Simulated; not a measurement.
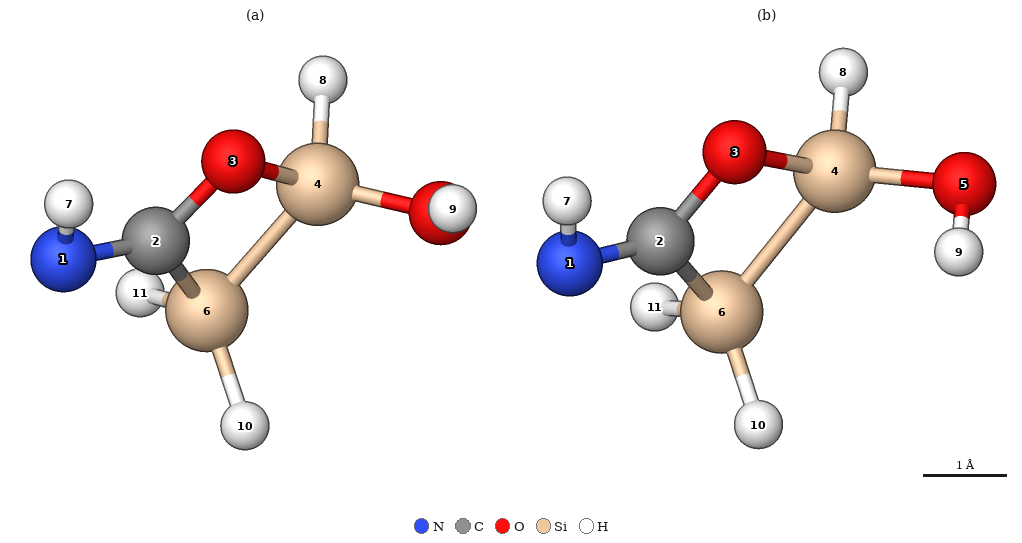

The structure of CH$_{5}$NO$_{2}$Si$_{2}$ before (left) and after (right) a relaxation, at one scale.

The picture is a ball-and-stick view, seen from a free direction.

The run prepares the start of a later molecular dynamics calculation, from a guessed geometry.

Theory: RKS PBE-D4/STO-3G.

The input:
```yaml
crystal:
  periodic: [false, false, false]
  atoms:
    - { symbol: "N", position_ang: [0.9634, -1.946, 1.2218] }
    - { symbol: C, position_ang: [0.3995, -0.9572, 0.5123] }
    - { symbol: O, position_ang: [-0.8007, -0.3396, 0.8543] }
    - { symbol: Si, position_ang: [-0.8689, 0.6949, -0.4371] }
    - { symbol: O, position_ang: [-0.9762, 2.2419, 0.0774] }
    - { symbol: Si, position_ang: [0.9923, -0.1413, -1.0167] }
    - { symbol: H, position_ang: [0.3184, -2.0708, 2.0132] }
    - { symbol: H, position_ang: [-2.1133, 0.3566, -1.2258] }
    - { symbol: H, position_ang: [-1.0514, 2.3847, 1.0981] }
    - { symbol: H, position_ang: [2.1944, 0.7274, -0.8527] }
    - { symbol: H, position_ang: [1.0079, -1.0077, -2.2242] }
basis:
  gaussian: { orbitals: STO-3G }
hamiltonian:
  xc: pbe
  dispersion: d4
relax:
  f_tol: 0.02
  max_steps: 40
```

Command:
```bash
dft run input.yaml --threads 1 --pin off --max-ram 2048MiB --backend cpu --events-out ev --progress --plain --runs-dir out
```

Question: Summarise the run.

Answer: The energy falls by 114.5 kJ/mol in 9 geometry steps. Largest force component: 3.8 eV/Å at the start, 0.0067 eV/Å at the end. The atom that moves furthest after the best rigid fit is H9 (0.61 Å). Largest moves by element: H 0.61 Å, O 0.40 Å, Si 0.18 Å, C 0.09 Å, N 0.09 Å. Among the contacts that change: O3–Si4 1.656 → 1.803 Å, Si4–Si6 2.121 → 2.260 Å, Si4–O5 1.634 → 1.718 Å, C2–Si6 1.832 → 1.910 Å. Among the angles between lasting bonds that change: Si4–O5–H9 116.5° → 104.0°, O5–Si4–H8 108.8° → 103.0°, H10–Si6–H11 114.8° → 109.7°. Among other motions, torsion angles change about Si4–O5 by about 65°.

Limits of the set-up: STO-3G is a minimal basis, so the numbers are rough.

The PBE-D4/STO-3G relaxation behind this (11 atoms in its input) needed 35 s on one thread of Arm Neoverse V1, with a peak memory of 0.15 GiB. The host was shared, so the time is rough. The program was a development build.
